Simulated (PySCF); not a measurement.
Consider C₅H₈NP.

Input file:

```
{"job": {"kind": "nmr", "xc": "PBE0", "basis": "pcSseg-1"}, "charge": 0, "multiplicity": 1}
C      2.654811    -0.082119    -0.016936
C      1.218866     0.313380    -0.139913
C      0.166416    -0.493189     0.179534
N     -1.047995     0.081663    -0.014134
C     -2.286605    -0.594083     0.261158
C     -0.956541     1.342138    -0.486729
P      0.653020     1.890545    -0.720074
H      3.179778     0.588128     0.662565
H      2.738516    -1.099113     0.361961
H      3.151767    -0.027703    -0.984765
H      0.216196    -1.500686     0.555399
H     -2.374040    -1.496658    -0.348889
H     -3.120988     0.066669     0.032977
H     -2.340517    -0.879868     1.314633
H     -1.857098     1.898885    -0.678700
```

Command:

```sh
OMP_NUM_THREADS=1 python probes_run.py task.json out
```

Geometry: GFN2-xTB.

The calculation used PBE0/pcSseg-1, SCF density, gas phase, non-relativistic (PySCF 2.14.0).

Question: What can the converged electron density and electron localisation function tell about the bonding?

Answer: C–N (1.35 Å): ρ at the midpoint is about 2.3 e/Å³; the ELF peaks at about 0.90 between the atoms; a covalent bond.
C–C (1.36 Å): ρ is about 2.2 e/Å³ halfway; the ELF peaks at about 0.95 between the atoms, as expected for a covalent bond.
C–P (1.72 Å): ρ at the midpoint is about 1.3 e/Å³; the ELF peaks at about 0.95 between the atoms, as expected for localised, covalent bonding.
C–H (1.08 Å): the density is about 2.1 e/Å³ at the midpoint; the ELF climbs to about 1 towards the hydrogen, as it does in any bond to H: a covalent bond by its length.

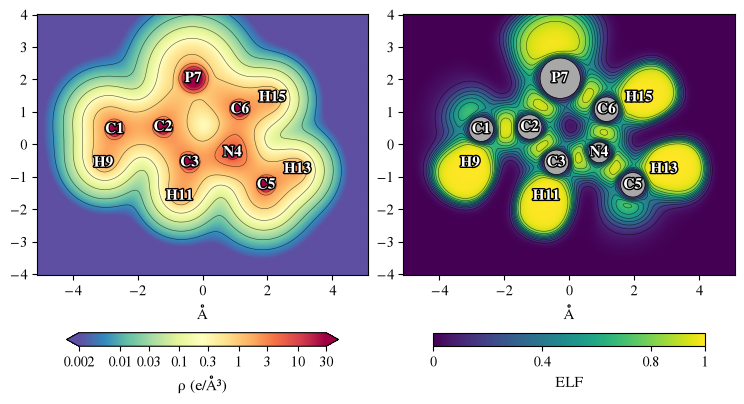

Computed electron density and electron localisation function on the plane of atoms N4, C6 and H15, in this order. Grey discs cover the atomic cores in the ELF map. 

The PBE0/pcSseg-1 NMR shielding run behind this (15 atoms in its input) took 72 s of wall time on one thread (processor not recorded).
